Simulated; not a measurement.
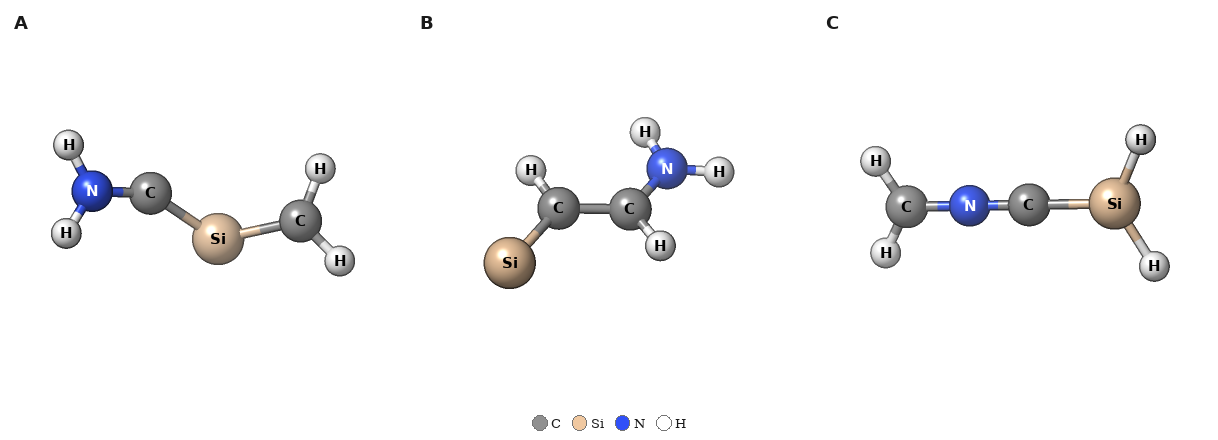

3 stationary structures of one formula. State: charge +1, singlet. Geometries: PBE0-D4/def2-TZVP. Electronic energies: r2SCAN-D4/def2-TZVPP, without zero-point energy. No frequency run is at hand to confirm each as a minimum. Each is one conformer, not always the lowest.

### Which structure is the most stable?

B is lowest (Cs); C lies 29.4 kcal/mol above it, A lies 56.8 kcal/mol above it (C1).

Timing: 3 timed runs behind this (r2SCAN-D4/def2-TZVPP; inputs of 8 atoms) took 3.2 to 3.4 s of wall time each, on 2 threads of AMD EPYC 7R43. The hosts were shared, so the times are rough. The program was a development build.
